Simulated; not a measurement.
# Layer-resolved density of states of H-SiSi-H chair under honeycomb SnS

The density of states of H-SiSi-H chair under honeycomb SnS, projected onto the atoms of each layer (PBEsol-D3(BJ), 18 × 18 k-points in the plane). Symbols along the top name the layers, the dashed line is the valence edge. The brightest or darkest 1 % of values share one colour.

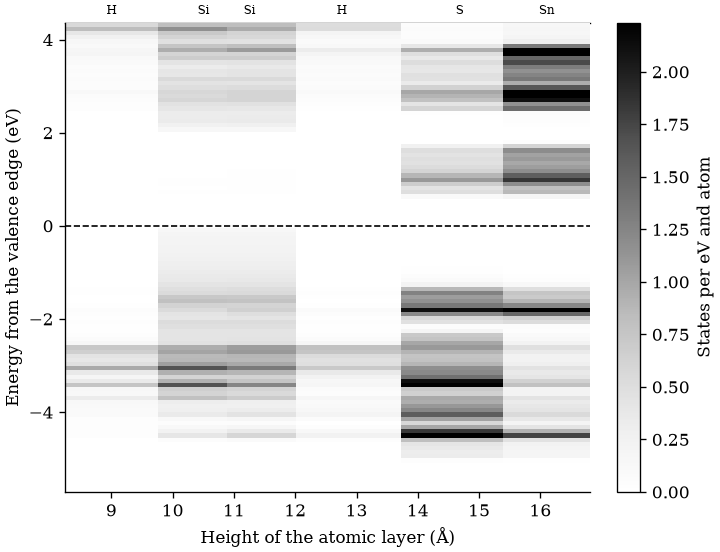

On this mesh of k-points the gap is 0.63 eV, and no layer has states in it. In the top 1 eV of the valence band the Si layers at 10.5 and 11.3 Å have the most states per atom (0.23 per eV), in the lowest 1 eV of the conduction band the Sn layer at 16.1 Å (1.08). Only some of the empty bands were computed, so the map stops below the last of them and may lack states near its top. Spin–orbit coupling is left out. Both sheets share one cell in the plane, so at least one of them is strained.

The run (SCF, bands and DOS, PBEsol-D3(BJ), Si2SnH2S, 6 atoms, k-mesh 18×18×1, cutoff 420 eV) took 7.4 min on 2 threads of AMD EPYC 7R43 (Zen 3), shared host.
